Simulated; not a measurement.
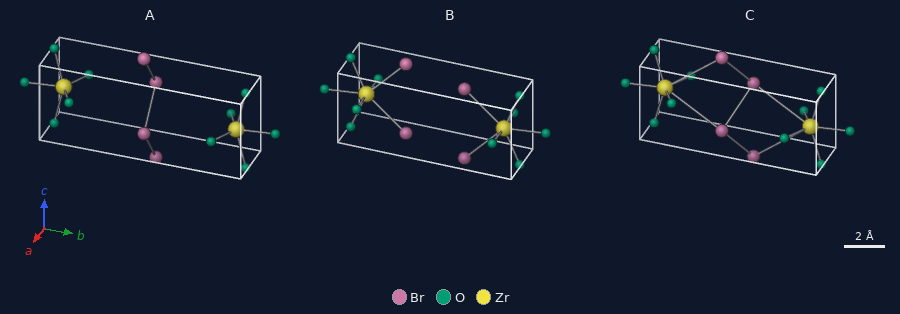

3 geometries from one relaxation of crystalline ZrBrO$_{2}$ (a generated structure, set up in Cmcm), in shuffled order. Style: ball-and-stick. Shown: the cell of the calculation, from a free direction.

The start is a swapped structure.

Theory: DFT, PAW plane waves, r2SCAN. (plane-wave cutoff 500 eV; k-point mesh 5 × 5 × 5; occupations fermi dirac; smearing width 0.1 eV; no spin polarisation; cell and atoms relaxed; force threshold 0.03 eV/Å; at most 40 steps)

Put them in the order of the run, from the start to the converged end.

Answer. B, C, A. They are steps 0, 6, 19, at +1.866 eV per cell of the calculation, +0.648 eV per cell of the calculation relative to the last. Over 17 accepted moves (19 points after the start) the energy falls by 1.866 eV per cell of the calculation. The largest force component goes from 2 to 0.0024 eV/Å. Pressure: 4.03 GPa at the start and 0.00 GPa at the end. At 2 points the geometry stayed and the basis and grid were re-selected for the new cell (energy shift of 13.3 meV per cell of the calculation at most each time). The largest moves relative to the cell, 1.39 Å, are those of Br atoms. Largest moves by element: Br 1.39 Å, Zr 0.46 Å, O 0.28 Å. Cell: a 3.952 → 3.631 Å (−8.1 %), b 9.921 → 11.284 Å (+13.7 %), c 3.831 → 4.141 Å (+8.1 %), γ 78.5° → 80.7°. Volume +13.8 %. Near-neighbour distances that change, for instance: Br–Zr 2.830 → 4.713 Å, Br–Br 3.728 → 2.756 Å, Zr–Zr 3.593 → 3.297 Å, O–Zr 2.211 → 2.065 Å. New near contacts form: Br–Br (3.73 → 2.76 Å). Near contacts open: Br–Zr (2.83 → 4.71 Å). Among the angles between lasting bonds that change: Zr–O–Zr 177.1° → 132.4°, O–Zr–O 177.1° → 132.4°, O–Zr–O 91.5° → 113.8°. The space group stays Cmcm (No. 63).

The run behind this (8 atoms in its input) needed 6.8 min of wall time on 2 threads of Arm Neoverse V1, with a peak memory of 0.87 GiB. Launch command: `dft run input.yaml --threads 2 --pin off --max-ram 2560MiB --backend cpu --events-out ev --progress --plain --runs-dir out`. The host was shared, so the time is rough. The program was a development build.
